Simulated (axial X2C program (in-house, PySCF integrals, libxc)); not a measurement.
**Relativistic diatomic calculation for IrSe**

System: IrSe, single determinant with Ω = 7/2.
Method: HF, two-component X2C with atomic mean-field Coulomb and Gaunt terms, Ir dyall-cv3z, Se dyall-cv3z (cores contracted) (axial X2C program (in-house, PySCF integrals, libxc)).

### Input file
```
{"zs": [77, 34], "q": 0, "bas": ["dyall-cv3z", "dyall-cv3z"], "levels": ["PBE0", "HF", "PBEsol"], "cc": true, "r0": 2.22, "thr": -2.0, "nmax": 90, "npts": 10, "nst": 2, "ntry": 6}
```

The line is the task of a batch: nuclear charges, charge, bases, the levels to run, a first guess of the distance and further settings. This report covers HF with spin-orbit coupling. The log is that of the reference distance 2.187 Å.

Hardware: 1 thread of Intel Xeon (Granite Rapids), 360 GiB of memory available, shared host.

Launched within a batch (the task file carries these settings):
```bash
python <driver script> task.json out
```

### Output
```
two-component X2C + atomic mean field  HF
basis functions 280  fitting functions 1470  grid points 5799
iter        total energy     max residual
   1     -20252.115220375     1.08e+00
   2     -20252.170963511     1.59e-02
   3     -20252.174918158     1.43e-02
   4     -20252.176375238     3.18e-03
   5     -20252.177424053     2.52e-03
   6     -20252.178316742     2.67e-03
   7     -20252.178724810     1.89e-03
   8     -20252.179223650     1.63e-03
   9     -20252.179590041     1.20e-03
  10     -20252.179897521     7.29e-04
  11     -20252.180046794     7.15e-04
  12     -20252.180155266     5.83e-04
  13     -20252.180247857     5.67e-04
  14     -20252.180416701     3.86e-04
  15     -20252.180471905     2.18e-04
  16     -20252.180493483     8.69e-05
  17     -20252.180497520     6.09e-05
  18     -20252.180499015     4.84e-05
  19     -20252.180499834     4.32e-05
  20     -20252.180500969     3.77e-05
  21     -20252.180502100     2.90e-05
  22     -20252.180503071     2.11e-05
  23     -20252.180503750     1.82e-05
  24     -20252.180504024     1.34e-05
  25     -20252.180504108     9.59e-06
  26     -20252.180504135     5.30e-06
  27     -20252.180504143     3.59e-06
  28     -20252.180504145     2.61e-06
  29     -20252.180504148     1.59e-06
  30     -20252.180504148     1.13e-06
converged
one-electron -29076.78374644  Coulomb 8642.62228552  exact exchange -434.45572390  xc functional 0.00000000  nuclear repulsion 633.46407782  atomic mean-field constant -17.02739715
```

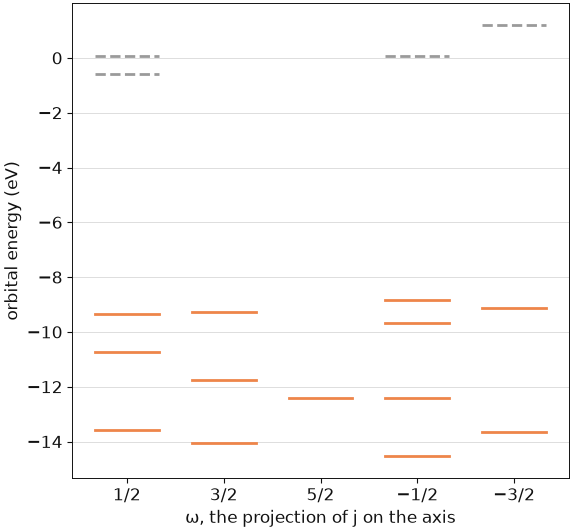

Figure 1. Orbital energies near the frontier at 2.19 Å, filled (solid) and empty (dashed). The highest filled spinor (−1/2; 35 % Ir s, 33 % Ir d) lies at −8.82 eV, the lowest empty one (1/2; 44 % Ir p, 24 % Ir s) at −0.57 eV.

### What the run reported

| quantity | value |
| --- | --- |
| outcome | not converged in a step after the SCF shown |
| wall time | 19 s |
| peak memory | 1 GiB |

### Diagnosis

The SCF whose log is shown converged, but a later step did not. The run therefore gave no full result. Hartree–Fock lacks correlation, so it usually binds too weakly.
